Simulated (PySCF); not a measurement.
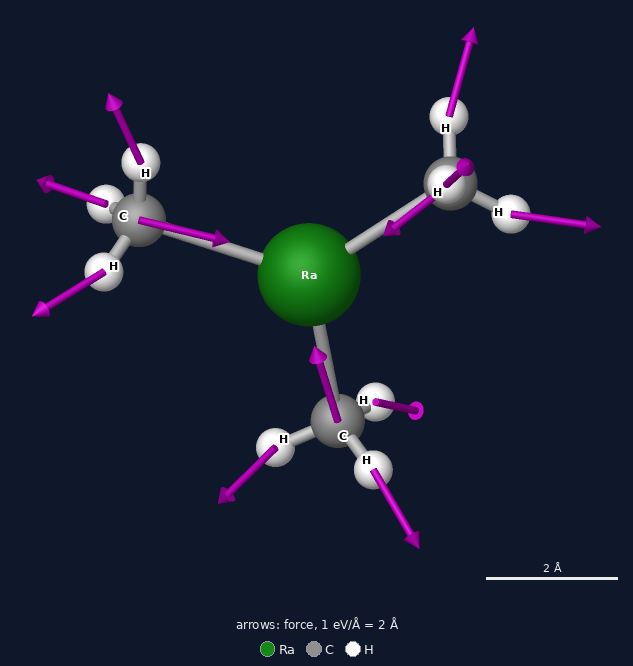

Starting geometry of C3H9Ra (charge −1) with the computed forces as purple arrows. The picture is a ball-and-stick view, seen from a free direction.

The calculation used PySCF, RKS PBE0, Ra CRENBL with ECP78, C def2-SVP, H def2-SVP; non-relativistic Hamiltonian with scalar-relativistic core potentials; density fitting.

Input
```
mol = gto.M(atom='''
Ra    -0.00000     0.00000     0.00000
C      2.80248    -0.00003     0.00000
H      3.16579     0.51384    -0.89000
H      3.16579     0.51384     0.89000
H      3.16579    -1.02769     0.00000
C     -1.40121     2.42703     0.00000
H     -2.02789     2.48474    -0.89000
H     -2.02789     2.48474     0.89000
H     -0.69289     3.25550     0.00000
C     -1.40126    -2.42700     0.00000
H     -1.13790    -2.99858    -0.89000
H     -1.13790    -2.99858     0.89000
H     -2.47290    -2.22781     0.00000''',
    basis={'Ra': 'CRENBL', 'C': 'def2-SVP', 'H': 'def2-SVP'},
    ecp={'Ra': 'CRENBL'},
    charge=-1, spin=0)
mf = dft.RKS(mol, xc='PBE0')
mf.grids.atom_grid = (50, 194)  # f atoms: at least (60, 302), unpruned
mf = mf.density_fit()  # Ra AutoAux, C def2-universal-JKFIT, H def2-universal-JKFIT
mf.conv_tol = 1e-08; mf.max_cycle = 55
mf.kernel(dm0)
# quasi-Newton relaxation in Cartesian coordinates to a largest gradient under 0.00045 Eh/bohr, steps kept in the point group
```

Command:
```bash
OMP_NUM_THREADS=2 python run.py
```

> What follows when this structure is relaxed?

It isn't relaxed: the largest force vector, on C atoms, is 0.73 eV/Å. The final displacements follow the starting forces only in part (cosine between the two patterns 0.35). After 8 geometry steps the energy has fallen by 0.320 eV. The largest force component goes from 0.73 to 0.0055 eV/Å. The largest moves after the best rigid fit, 0.24 Å, are those of H5, H9 and H13. Largest moves by element: H 0.24 Å, C 0.13 Å. Ra stays in place. Among the contacts that change: Ra1–C10 2.802 → 2.934 Å, C10–H11 1.090 → 1.115 Å, C10–H13 1.090 → 1.114 Å. Bond angles that change, for instance: Ra1–C10–H13 109.5° → 115.2°, H11–C10–H12 109.5° → 103.8°, Ra1–C10–H11 109.5° → 113.9°.

Limits of the set-up: the basis has no diffuse functions, which an anion needs.

The PySCF run behind this (13 atoms in its input) took 50 s (wall time) on 2 threads of Intel Xeon Platinum 8488C (Sapphire Rapids). The host was shared with other jobs.
